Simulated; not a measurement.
# LiAlF₄: crystal structure

LiAlF₄ in the tetragonal space group P4/mmm, a = 3.566 Å and c = 6.061 Å. Cell and atoms were relaxed with PBEsol.

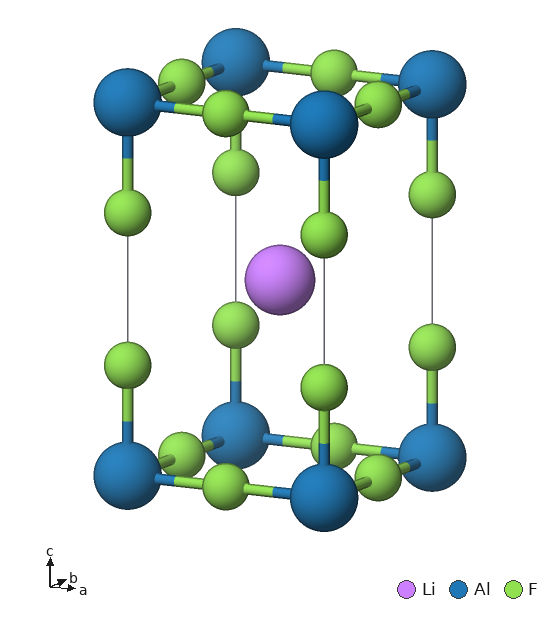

The picture shows more atoms than one cell owns: a corner is shared by eight cells, an edge by four and a face by two. That gives:

```
element        place  drawn  share of each  atoms
     Li       inside      1              1      1
     Al  at a corner      8            1/8      1
      F   on an edge     16            1/4      4
```

So the cell holds 1 Li, 1 Al and 4 F, which is one formula unit of LiAlF₄.

Its volume is 77.06 Å³ and the atoms in it weigh 109.92 u, so the density is 109.92 × 1.6605 / 77.06 = 2.37 g/cm³.

The structure was constructed for the calculation and doesn't come from an experiment.

Cost of the run (cell relaxation, PBEsol, LiAlF4, 6 atoms, k-mesh 6×6×4, cutoff 420 eV): 1.8 s of wall time on 8 threads of Arm Neoverse V1, shared host.
